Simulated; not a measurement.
# Nb2IN: what a guessed cell relaxes into, part 4 of 4

Where does this trial cell of Nb2IN go when cell and atoms are let free, and does the end survive a random kick?

DFT PBE, scalar-relativistic, plane waves, PAW. The steps go on from the part before.

### Step 9. Random kick, then relaxation

Atoms are moved at random (σ = 0.1 Å a coordinate) and the cell is strained at random (σ = 1.5 % a component).

input.yaml reads:

```yaml
crystal:
  lattice:
    - [1.8744444769, -3.0891137803, -0.0304311602]
    - [-5.5473135841, -3.0452237015, -0.1214166004]
    - [-0.0910694995, -0.1229216821, -7.1126653112]
  atoms:
    - { symbol: Nb, position: [0.000573069, 0.9976867527, 0.5335431634] }
    - { symbol: Nb, position: [0.5075280199, 0.5042685254, 0.5323060872] }
    - { symbol: Nb, position: [0.5114457289, 0.8637974408, 0.2570003912] }
    - { symbol: Nb, position: [-0.0327002412, 0.3473214944, 0.2745600116] }
    - { symbol: I, position: [0.024903809, 0.9824855798, 0.9788182012] }
    - { symbol: I, position: [0.4839784549, 0.4865077027, 0.9868221864] }
    - { symbol: "N", position: [0.532277499, 0.8377889314, 0.5883979002] }
    - { symbol: "N", position: [-0.0280063395, 0.3134769062, 0.5738817589] }
basis:
  ecutwfc: 420
kpoints:
  mp_grid: { grid: [4, 2, 2] }
hamiltonian:
  xc: pbe
scf:
  occupations: { method: gaussian, width: 0.1 }
  lower_state_search: "off"
output:
  forces: true
  stress: true
  eigenvalues: true
relax:
  adjacent_minimum: "off"
  f_tol: 0.025
  max_steps: 60
  cell: { stress_tol: 0.25 }
```

Started as:

```
dft run input.yaml --threads 1 --pin off --max-ram 2560MiB --backend cpu --events-out ev --progress --plain --runs-dir out
```

Output:

```text
Warning: RAYON_NUM_THREADS=1 ignored (pool sized by the plan → 1); use --threads N
Engine: dft, x86_64-unknown-linux-gnu
Pseudopotentials: kind: paw
Pseudopotential: Nb, paw, valence charge 13, recommended cutoff 420 eV (normal), Nb.paw
Pseudopotential: I, paw, valence charge 17, recommended cutoff 420 eV (normal), I.paw
Pseudopotential: N, paw, valence charge 5, recommended cutoff 420 eV (normal), N.paw
Functional definition: PBE
  parameter kappa = 0.804
  parameter beta = 0.06672455060314922
  exchange = pbe_x(kappa = kappa, mu = beta*pi^2/3)
  correlation = pbe_c(beta = beta)
Crystal: 8 atoms, lattice volume = 162.410 Å³
Basis set: ecut = 420 eV, 3163 PW (Γ), exchange–correlation on 50×90×96 points (8 copies of the dense FFT grid, shifted against one another)
Bands: 58, of which v1, the nominal top of the filled ones, is band 48 counted from 1 (47 counted from 0)
Symmetry: 1 space group operations
Space group: P1 (ITA 1), of the structure as read, at distance tolerance 5.5e-5 Å
k-points: 12 of 16 (time reversal used)
Non-local potential: Nb, projectors of the file, l = 0: 3, l = 1: 2, l = 2: 2, l = 3: 1
Non-local potential: I, projectors of the file, l = 0: 2, l = 1: 2, l = 2: 2, l = 3: 2
Non-local potential: N, projectors of the file, l = 0: 2, l = 1: 2, l = 2: 1
PAW form: soft (Blöchl's): semilocal exchange-correlation on the pseudo side does not see the compensation charge
PAW one-centre angular grid: Nb, 590 points (default); XC on 64 Gauss nodes
PAW one-centre angular grid: I, 590 points (default); XC on 64 Gauss nodes
PAW one-centre angular grid: N, 110 points (default); XC on 64 Gauss nodes
Initial density: superposition of atomic densities (neutral atoms: chi_scale 0, normalization atom), corrected by the library's trained network
Initial wavefunctions: pseudopotential atomic-orbital guess
Functional: x = pbe(κ = 0.804, μ = 0.2195149727645171), c = pbe(β = 0.06672455060314922)
SCF iter   1: F=—  HF=-34005.591711 eV  |F-HF|=—  |Δ(HF+E_count)|=         —  Δρ=7.75e-3  dr2=1.37e-1  ethr=1.77e-3  ⟨swp⟩=6.7  Hψ=2899  notcnv=0
preconditioner: auto → Resta (q_TF=auto, 2.499 Å⁻¹)  ε∞=8.3  [insulator: Δε(μ)=0.592 eV  Ē_g=7.163 eV  σ=0.100 eV  W_gap=1.00  n_scr=40 (ndim 8)  ℏωp=19.3 eV  f_vac=0.013  D(μ)=0.00/eV (n_scr^D=0)  ε∞_Penn≈8.3]
SCF iter   2: F=—  HF=-34005.578212 eV  |F-HF|=—  |Δ(HF+E_count)|=   1.35e-2  Δρ=4.30e-3  dr2=2.78e-2  ethr=1.43e-4  ⟨swp⟩=1.5  Hψ=867  notcnv=0
SCF iter   3: F=—  HF=-34005.577425 eV  |F-HF|=—  |Δ(HF+E_count)|=   7.87e-4  Δρ=1.98e-3  dr2=9.34e-3  ethr=2.90e-5  ⟨swp⟩=2.0  Hψ=915  notcnv=0
SCF iter   4: F=—  HF=-34005.576723 eV  |F-HF|=—  |Δ(HF+E_count)|=   7.02e-4  Δρ=4.57e-4  dr2=5.31e-4  ethr=9.73e-6  ⟨swp⟩=2.0  Hψ=878  notcnv=0
SCF iter   5: F=—  HF=-34005.576816 eV  |F-HF|=—  |Δ(HF+E_count)|=   9.29e-5  Δρ=3.34e-4  dr2=4.79e-4  ethr=5.53e-7  ⟨swp⟩=2.0  Hψ=963  notcnv=0
SCF iter   6: F=—  HF=-34005.576782 eV  |F-HF|=—  |Δ(HF+E_count)|=   3.32e-5  Δρ=1.17e-4  dr2=3.85e-5  ethr=4.99e-7  ⟨swp⟩=2.0  Hψ=748  notcnv=0
SCF iter   7: F=—  HF=-34005.576823 eV  |F-HF|=—  |Δ(HF+E_count)|=   4.08e-5  Δρ=5.25e-5  dr2=1.07e-5  ethr=4.01e-8  ⟨swp⟩=2.0  Hψ=928  notcnv=0  defer=10
SCF iter   8: F=—  HF=-34005.576825 eV  |F-HF|=—  |Δ(HF+E_count)|=   1.38e-6  Δρ=3.31e-5  dr2=4.87e-6  ethr=1.12e-8  ⟨swp⟩=2.0  Hψ=926  notcnv=0  defer=10
SCF iter   9: F=—  HF=-34005.576825 eV  |F-HF|=—  |Δ(HF+E_count)|=   3.37e-7  Δρ=1.36e-5  dr2=6.77e-7  ethr=5.08e-9  ⟨swp⟩=2.0  Hψ=741  notcnv=0  defer=10
SCF iter  10: F=—  HF=-34005.576825 eV  |F-HF|=—  |Δ(HF+E_count)|=   2.00e-7  Δρ=7.31e-6  dr2=2.11e-7  ethr=7.05e-10  ⟨swp⟩=2.0  Hψ=928  notcnv=0  defer=10
SCF iter  11: F=-34005.576825 eV  HF=-34005.576825 eV  |F-HF|=4.66e-9  |Δ(HF+E_count)|=   5.39e-8  Δρ=1.50e-6  dr2=5.39e-9  ethr=1.04e-10  ⟨swp⟩=10.4  Hψ=2704  notcnv=0
SCF 1 converged in 11 iterations: F = -34005.576825 eV  dr2 = 5.39e-9
relax step   1: F+E_penalty+E_count = -34005.57682512 eV  Δ(F+E_penalty+E_count) = +0.000e0 eV  max|allowed force component| = 2.563e0 eV/Å  Δτ_max = 0.0000 Å  P = -3.374 GPa  Ω = 162.410 Å³  (11 SCF iters, dr2 threshold 1.00e-7 eV, accepted)
Crystal: 8 atoms, lattice volume = 159.313 Å³
Basis set: ecut = 420 eV, 3077 PW (Γ), exchange–correlation on 50×90×96 points (8 copies of the dense FFT grid, shifted against one another)
Initial density: handed on by an earlier stage of this run
Initial wavefunctions: those handed on with the density
iter 1 solved again at ethr=1.34e-3 eV; its pass at ethr=3.10e-3 eV (dr2=1.29e0 eV) is discarded
SCF iter   1: F=—  HF=-34006.924684 eV  |F-HF|=—  |Δ(HF+E_count)|=         —  Δρ=2.21e-2  dr2=1.30e0  ethr=1.34e-3  ⟨swp⟩=1.0  Hψ=4178  notcnv=0
preconditioner: auto → Resta (q_TF=auto, 2.507 Å⁻¹)  ε∞=7.8  [insulator: Δε(μ)=0.366 eV  Ē_g=7.498 eV  σ=0.100 eV  W_gap=0.99  n_scr=42 (ndim 8)  ℏωp=19.5 eV  f_vac=0.008  D(μ)=0.06/eV (n_scr^D=0)  ε∞_Penn≈7.8]
SCF iter   2: F=—  HF=-34006.811933 eV  |F-HF|=—  |Δ(HF+E_count)|=   1.13e-1  Δρ=1.07e-2  dr2=2.32e-1  ethr=1.34e-3  ⟨swp⟩=2.0  Hψ=811  notcnv=0
SCF iter   3: F=—  HF=-34006.794954 eV  |F-HF|=—  |Δ(HF+E_count)|=   1.70e-2  Δρ=2.40e-3  dr2=7.00e-3  ethr=2.42e-4  ⟨swp⟩=1.3  Hψ=790  notcnv=0
SCF iter   4: F=—  HF=-34006.795803 eV  |F-HF|=—  |Δ(HF+E_count)|=   8.49e-4  Δρ=7.17e-4  dr2=6.99e-4  ethr=7.29e-6  ⟨swp⟩=2.0  Hψ=945  notcnv=0
SCF iter   5: F=—  HF=-34006.795740 eV  |F-HF|=—  |Δ(HF+E_count)|=   6.34e-5  Δρ=1.56e-4  dr2=4.14e-5  ethr=7.28e-7  ⟨swp⟩=2.0  Hψ=1047  notcnv=0
SCF iter   6: F=—  HF=-34006.795751 eV  |F-HF|=—  |Δ(HF+E_count)|=   1.08e-5  Δρ=4.26e-5  dr2=3.17e-6  ethr=4.31e-8  ⟨swp⟩=2.0  Hψ=886  notcnv=0
SCF iter   7: F=-34006.795752 eV  HF=-34006.795752 eV  |F-HF|=2.65e-8  |Δ(HF+E_count)|=   8.46e-7  Δρ=1.29e-5  dr2=2.52e-7  ethr=8.33e-10  ⟨swp⟩=10.2  Hψ=3125  notcnv=0
SCF 2 converged in 7 iterations: F = -34006.795752 eV  dr2 = 2.52e-7
relax step   2: F+E_penalty+E_count = -34006.79575154 eV  Δ(F+E_penalty+E_count) = -1.219e0 eV  max|allowed force component| = 9.726e-1 eV/Å  Δτ_max = 0.1927 Å  P = -3.549 GPa  Ω = 159.313 Å³  energy of the carried Pulay correction = +2.482e-3 eV  (7 SCF iters, dr2 threshold 8.00e-7 eV, accepted)
Crystal: 8 atoms, lattice volume = 152.999 Å³
Basis set: ecut = 420 eV, 3015 PW (Γ), exchange–correlation on 50×90×96 points (8 copies of the dense FFT grid, shifted against one another)
iter 1 solved again at ethr=4.44e-4 eV; its pass at ethr=3.10e-3 eV (dr2=4.26e-1 eV) is discarded
SCF iter   1: F=—  HF=-34007.016179 eV  |F-HF|=—  |Δ(HF+E_count)|=         —  Δρ=1.22e-2  dr2=4.26e-1  ethr=4.44e-4  ⟨swp⟩=1.0  Hψ=4188  notcnv=0
preconditioner: auto → Resta (q_TF=auto, 2.524 Å⁻¹)  ε∞=7.7  [insulator: Δε(μ)=0.448 eV  Ē_g=7.671 eV  σ=0.100 eV  W_gap=1.00  n_scr=42 (ndim 8)  ℏωp=19.9 eV  f_vac=0.005  D(μ)=0.01/eV (n_scr^D=0)  ε∞_Penn≈7.7]
SCF iter   2: F=—  HF=-34006.948345 eV  |F-HF|=—  |Δ(HF+E_count)|=   6.78e-2  Δρ=5.51e-3  dr2=1.13e-1  ethr=4.44e-4  ⟨swp⟩=2.0  Hψ=958  notcnv=0
SCF iter   3: F=—  HF=-34006.926282 eV  |F-HF|=—  |Δ(HF+E_count)|=   2.21e-2  Δρ=1.28e-3  dr2=6.10e-3  ethr=1.18e-4  ⟨swp⟩=2.0  Hψ=945  notcnv=0  defer=2
SCF iter   4: F=—  HF=-34006.925318 eV  |F-HF|=—  |Δ(HF+E_count)|=   9.64e-4  Δρ=4.31e-4  dr2=3.82e-4  ethr=6.35e-6  ⟨swp⟩=2.0  Hψ=979  notcnv=0  defer=2
SCF iter   5: F=—  HF=-34006.925164 eV  |F-HF|=—  |Δ(HF+E_count)|=   1.54e-4  Δρ=1.09e-4  dr2=2.46e-5  ethr=3.98e-7  ⟨swp⟩=2.0  Hψ=1063  notcnv=0  defer=2
SCF iter   6: F=—  HF=-34006.925168 eV  |F-HF|=—  |Δ(HF+E_count)|=   4.85e-6  Δρ=3.54e-5  dr2=1.89e-6  ethr=2.56e-8  ⟨swp⟩=2.0  Hψ=1126  notcnv=0  defer=2
SCF iter   7: F=-34006.925169 eV  HF=-34006.925169 eV  |F-HF|=4.95e-8  |Δ(HF+E_count)|=   5.40e-7  Δρ=1.08e-5  dr2=1.65e-7  ethr=8.33e-10  ⟨swp⟩=10.2  Hψ=2991  notcnv=0
SCF 3 converged in 7 iterations: F = -34006.925169 eV  dr2 = 1.65e-7
relax step   3: F+E_penalty+E_count = -34006.92516905 eV  Δ(F+E_penalty+E_count) = -1.294e-1 eV  max|allowed force component| = 1.012e0 eV/Å  Δτ_max = 0.0999 Å  P = +3.412 GPa  Ω = 152.999 Å³  energy of the carried Pulay correction = +7.693e-3 eV  (7 SCF iters, dr2 threshold 8.00e-7 eV, accepted)
[... 11 lines left out ...]
relax step   4: F+E_penalty+E_count = -34007.00800134 eV  Δ(F+E_penalty+E_count) = -8.283e-2 eV  max|allowed force component| = 5.691e-2 eV/Å  Δτ_max = 0.0518 Å  P = -0.140 GPa  Ω = 155.968 Å³  energy of the carried Pulay correction = +5.216e-3 eV  (6 SCF iters, dr2 threshold 8.00e-7 eV, accepted)
[... 11 lines left out ...]
relax step   5: F+E_penalty+E_count = -34007.00928902 eV  Δ(F+E_penalty+E_count) = -1.288e-3 eV  max|allowed force component| = 1.867e-2 eV/Å  Δτ_max = 0.0101 Å  P = -0.030 GPa  Ω = 156.003 Å³  energy of the carried Pulay correction = +5.188e-3 eV  (6 SCF iters, dr2 threshold 2.02e-7 eV, accepted)
Basis set: ecut = 420 eV, 3041 PW (Γ), exchange–correlation on 48×90×96 points (8 copies of the dense FFT grid, shifted against one another)
Initial wavefunctions: pseudopotential atomic-orbital guess (no wavefunctions were taken with the density)
iter 1 solved again at ethr=3.51e-7 eV; its pass at ethr=3.10e-3 eV (dr2=3.37e-4 eV) is discarded
SCF iter   1: F=—  HF=-34007.005286 eV  |F-HF|=—  |Δ(HF+E_count)|=         —  Δρ=3.02e-4  dr2=6.10e-6  ethr=3.51e-7  ⟨swp⟩=3.2  Hψ=4562  notcnv=0
preconditioner: auto → Resta (q_TF=auto, 2.516 Å⁻¹)  ε∞=7.7  [insulator: Δε(μ)=0.526 eV  Ē_g=7.592 eV  σ=0.100 eV  W_gap=1.00  n_scr=42 (ndim 8)  ℏωp=19.7 eV  f_vac=0.008  D(μ)=0.00/eV (n_scr^D=0)  ε∞_Penn≈7.7]
SCF iter   2: F=—  HF=-34007.005968 eV  |F-HF|=—  |Δ(HF+E_count)|=   6.82e-4  Δρ=1.54e-4  dr2=1.55e-6  ethr=6.36e-9  ⟨swp⟩=2.0  Hψ=1070  notcnv=0
SCF iter   3: F=—  HF=-34007.006233 eV  |F-HF|=—  |Δ(HF+E_count)|=   2.65e-4  Δρ=8.18e-6  dr2=1.37e-8  ethr=1.61e-9  ⟨swp⟩=2.0  Hψ=965  notcnv=0
iter 4 did not close the SCF: its close was put off for the readings that it lacked (scf_convergence_deferred on its scf_iter line)
SCF iter   4: F=-34007.006233 eV  HF=-34007.006233 eV  |F-HF|=5.05e-9  |Δ(HF+E_count)|=   4.71e-7  Δρ=1.36e-6  dr2=1.81e-9  ethr=1.42e-11  ⟨swp⟩=2.1  Hψ=1174  notcnv=0
iter 5 did not close the SCF: its close was put off for the readings that it lacked (scf_convergence_deferred on its scf_iter line)
SCF iter   5: F=-34007.006233 eV  HF=-34007.006233 eV  |F-HF|=6.55e-11  |Δ(HF+E_count)|=   5.30e-9  Δρ=3.67e-7  dr2=3.40e-10  ethr=1.88e-12  ⟨swp⟩=2.0  Hψ=1001  notcnv=0
SCF iter   6: F=-34007.006233 eV  HF=-34007.006233 eV  |F-HF|=3.64e-11  |Δ(HF+E_count)|=  1.38e-10  Δρ=1.56e-7  dr2=5.61e-11  ethr=1.00e-12  ⟨swp⟩=3.5  Hψ=2233  notcnv=0
SCF 6 converged in 6 iterations: F = -34007.006233 eV  dr2 = 5.61e-11
relax step   6: F+E_penalty+E_count = -34007.00623307 eV  Δ(F+E_penalty+E_count) = +3.056e-3 eV  max|allowed force component| = 1.821e-2 eV/Å  Δτ_max = 0.0000 Å  P = -0.057 GPa  Ω = 156.003 Å³  stress off target by 1.42e-1 GPa  SCF on the basis re-selected at this cell (its energy is not comparable with the rows above)  (6 SCF iters)
basis re-selected at this cell: Δ(F+E_penalty+E_count) = +3.056e-3 eV, ΔP = -0.026 GPa vs the last step (what re-selecting the basis moved, of the pressure what is left beyond the Pulay correction that the steps carried, after the strain that the cell walked since its last selection, with what the two solves' SCF thresholds leave and, on support functions, any second-order correction that the steps lacked; it is no measure of the basis error at this ecutwfc). The dense FFT grid was sized anew with the basis: this SCF ran on 24×45×48 points, the steps before it on 25×45×48, so part of this shift can come from that change (see relax.cell in the input reference). This SCF's stress stands 1.42e-1 GPa from its target on what of the cell is left free (relax.cell.stress_tol is 2.50e-1 GPa) and its largest allowed force component is 1.82e-2 eV/Å (relax.f_tol is 2.50e-2 eV/Å): within both
SCF converged after 6 iterations
Free energy (F): -34007.006233 eV
Harris-Foulkes:  -34007.006233 eV  (|F-HF|=3.64e-11)
Internal energy: -34007.006218 eV  (E = F + TS)
E sigma→0 (E₀):  -34007.006226 eV
Entropy (-TS):   -0.000015 eV (-0.002 meV/atom)
Fermi energy:    13.765044 eV
--- Per-component energies (eV) ---
  E_band       = -1054.611568
  E_kinetic    = 2216.591278
  E_local      = -7326.276189  (includes V_loc(G=0)·N_el)
  E_nonlocal   = 389.951190
  E_hartree    = 3113.908113
  E_xc         = -1077.727300
  E_vxc        = -1261.071624  (∫ρ·V_xc dr)
  E_paw        = -22180.976655  (= ΣΔE_a)
  E_vpaw       = -1301.622865  (= ΣTr[D̂ρ^β])
  E_aug_tail   = 0.000197  (compensation charges beyond the density's cutoff)
  E_ewald      = -9142.476852
  E_smearing   = -0.000015  (= −TS)
  E_closure    = -0.000000  (closes the sum)
  Σ components = -34007.006233   (vs F -34007.006233, Δ=0.00e0)
--- Forces (eV/Å), atoms counted from 1 ---
  atom   1  Nb    -0.00131360    -0.01544452     0.00601293
  atom   2  Nb    -0.01409131    -0.00962835     0.01147539
  atom   3  Nb    -0.00380901     0.00482692    -0.01199270
  atom   4  Nb     0.00053182     0.00358794     0.00206775
  atom   5  I      0.00765263     0.00151376    -0.00462599
  atom   6  I     -0.00171959    -0.00658107    -0.00271985
  atom   7  N      0.00539633     0.01820649     0.00843680
  atom   8  N      0.00735296     0.00351821    -0.00865747
  max |Σ_I F_I| component: 3.13e-6 eV/Å
--- Stress (GPa, compression-positive) ---
       -0.105833      -0.028743      -0.031424
       -0.028743      -0.066241      -0.053077
       -0.031424      -0.053077       0.001993
  P = ⅓ Tr σ = -0.0567 GPa (-0.567 kbar)
--- Band table (eV; the first three rows and the last of 12) ---
  k-point 0: bands = ["-41.4862", "-41.4205", "-41.3536", "-41.3224", "-32.9254", "-32.9214", "-32.9147", "-32.9134", "-32.9122", "-32.9121", "-32.8754", "-32.8754", "-32.8746", "-32.8671", "-18.1214", "-17.8786", "-17.7243", "-17.7112", "-17.6208", "-17.6135", "-17.4180", "-17.3136", "-17.3046", "-17.3039", "-17.1642", "-17.1306", "-1.9644", "-1.3217", "-0.8422", "-0.3541", "6.8261", "7.2422", "7.8500", "7.8841", "8.0865", "8.5457", "9.3059", "9.7485", "9.7972", "10.2960", "11.3373", "11.4594", "11.4795", "11.5575", "12.8254", "12.9015", "12.9499", "13.4462", "14.4188", "15.1106", "15.2733", "15.3224", "15.3571", "15.5633", "16.1086", "16.1604", "16.4104", "16.4268"]
  k-point 1: bands = ["-41.4862", "-41.4205", "-41.3536", "-41.3224", "-32.9254", "-32.9214", "-32.9147", "-32.9134", "-32.9122", "-32.9121", "-32.8754", "-32.8754", "-32.8746", "-32.8671", "-18.1218", "-17.8766", "-17.7241", "-17.7115", "-17.6207", "-17.6134", "-17.4178", "-17.3138", "-17.3047", "-17.3040", "-17.1665", "-17.1300", "-1.6831", "-1.6238", "-0.8148", "-0.3764", "6.5821", "7.1652", "7.8452", "7.8799", "8.3868", "8.5130", "9.1595", "9.6558", "9.7737", "10.5917", "11.4379", "11.5109", "11.7816", "11.9043", "12.8661", "13.0046", "13.0189", "13.0974", "14.1876", "15.0312", "15.0737", "15.1033", "15.6862", "15.7988", "16.2132", "16.2216", "16.3879", "16.4493"]
  k-point 2: bands = ["-41.4584", "-41.4582", "-41.3332", "-41.3329", "-32.9238", "-32.9229", "-32.9138", "-32.9132", "-32.9131", "-32.9123", "-32.8754", "-32.8747", "-32.8716", "-32.8709", "-17.9818", "-17.9808", "-17.6744", "-17.6742", "-17.6734", "-17.6731", "-17.3961", "-17.3957", "-17.3073", "-17.3072", "-17.1239", "-17.1235", "-1.4099", "-1.4071", "-0.8977", "-0.8953", "7.5964", "7.5986", "7.9580", "7.9589", "8.6965", "8.7000", "8.9157", "8.9198", "9.6165", "9.6189", "10.8187", "10.8216", "11.5737", "11.5768", "12.5862", "12.5877", "13.1184", "13.1195", "14.7584", "14.7613", "15.4434", "15.4459", "15.8480", "15.8517", "16.2710", "16.2715", "16.2768", "16.2799"]
  k-point 11: bands = ["-41.4214", "-41.4211", "-41.3545", "-41.3543", "-32.9221", "-32.9213", "-32.9150", "-32.9145", "-32.9130", "-32.9127", "-32.8749", "-32.8746", "-32.8676", "-32.8673", "-18.1243", "-18.1234", "-17.7151", "-17.7148", "-17.7056", "-17.7053", "-17.4221", "-17.4218", "-17.3110", "-17.3106", "-17.1257", "-17.1252", "-0.8122", "-0.8094", "-0.4141", "-0.4128", "6.5765", "6.5778", "8.3448", "8.3471", "8.4816", "8.4834", "9.1676", "9.1695", "9.6697", "9.6721", "10.6608", "10.6639", "11.8693", "11.8719", "12.8607", "12.8621", "13.0648", "13.0654", "14.2057", "14.2121", "15.6644", "15.6648", "15.7858", "15.7882", "16.4016", "16.4100", "16.7348", "16.7365"]
--- Relaxed structure (5 steps of the walk, 5 accepted, 1 SCFs on fresh bases) ---
  F+E_penalty+E_count = -34007.00623307 eV   max|allowed force component| = 1.821e-2 eV/Å   (the final SCF, on the basis selected at the relaxed cell)
  cell:  # Å, volume = 156.0032 Å³
    - [1.7847604669945807, -3.0925107531053486, -0.0016611816581357172]
    - [-5.304407324823455, -3.0623517335930734, 0.00569063150035215]
    - [0.008011924130034973, 0.0008675542806834691, -7.133374998026524]
  atoms:
    - { symbol: Nb, position: [-0.00019531052339302496, 0.9998474325671228, 0.5455196969409473] }
    - { symbol: Nb, position: [0.49969288601758033, 0.4998270684425959, 0.5456024070794313] }
    - { symbol: Nb, position: [0.500232145249122, 0.8341241789023063, 0.26599953714342245] }
    - { symbol: Nb, position: [-1.2338689454132216e-5, 0.33435211984309726, 0.26602957441038033] }
    - { symbol: I, position: [0.00038089398461885746, 0.999096284697469, 0.986151796507585] }
    - { symbol: I, position: [0.5001187066949435, 0.4989093893556185, 0.9860520997729377] }
    - { symbol: N, position: [0.500096033737697, 0.8336193412011204, 0.5650866829609744] }
    - { symbol: N, position: [-0.0003130164711140207, 0.33355751839066833, 0.5648879052843209] }
```

Run time: 100 s. Hardware: 1 thread of Intel Xeon at 2.50GHz (Skylake/Cascade Lake), shared host; peak memory 0.45 GiB.

Step by step:

```csv
step,energy from step 1 (eV/cell),largest force component (eV/Å),pressure (GPa),volume (Å³)
1,0.0000,2.5631,-3.37,162.41
2,-1.2189,0.9726,-3.55,159.31
3,-1.3483,1.0117,3.41,153.00
4,-1.4312,0.0569,-0.14,155.97
5,-1.4325,0.0187,-0.03,156.00
6,-1.4294,0.0182,-0.06,156.00
```

Step 1 is the start. Step 6 repeats the geometry before it on a plane-wave basis chosen anew for that cell, so its energy need not be comparable with the rows above.

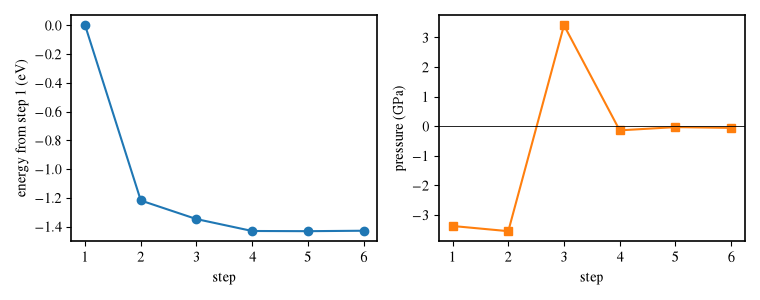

Energy and pressure along the relaxation.

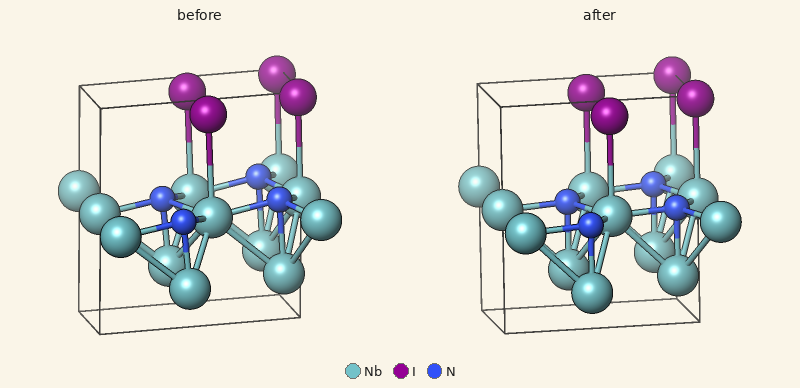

The structure before (left) and after (right) the relaxation, drawn at the same scale.

|  | before | after | change |
| --- | --- | --- | --- |
| a (Å) | 3.613 | 3.571 | -1.2 % |
| b (Å) | 6.329 | 6.125 | -3.2 % |
| c (Å) | 7.114 | 7.133 | +0.3 % |
| α (°) | 87.78 | 90.11 | +2.7 % |
| β (°) | 89.05 | 89.95 | +1.0 % |
| γ (°) | 92.47 | 89.99 | -2.7 % |
| volume (Å³/atom) | 20.30 | 19.50 | -3.9 % |
| shortest distance (Å) | 1.960 | 2.048 | +4.5 % |
| space group (0.01 Å) | P1 | Cm | changed |

Against the unmoved cell on the same mesh the energy changed by -0.7 meV/atom and the volume by +0.5 %. At a tolerance of 0.1 Å, which suits this loose relaxation, its space group is P3m1.

### Step 10. Summary of results

The summary covers parts 1 to 4. Changes of volume or cell count from the first structure of part 1.

```
                                                              quantity                                                                       value
                                symmetry at the end (tolerance 0.02 Å)                                                  space group P3m1 (No. 156)
                                                     conventional cell  a = 3.551 Å, b = 3.551 Å, c = 7.108 Å, α = 90.00°, β = 90.00°, γ = 120.00°
                                                                volume                                                               19.40 Å³/atom
energy over the elements (uncorrected; H, N, O, F and Cl as molecules)                                                               -0.51 eV/atom
                                                       gap on the mesh                                                                     0.48 eV
```

What this shows: The space group P3m1 (No. 156) is kept, and the volume per atom shrinks by 18.9 % from the first guess. It lies below the elements, which doesn't yet make it stable: competing phases were not computed in this session. The kicked cell came back to the same energy, so the end is stable against the distortions that fit this cell and this draw; modes that don't fit the cell aren't tested. Spin-orbit coupling is left out, which matters for the bands of I. Other magnetic orders were not searched.
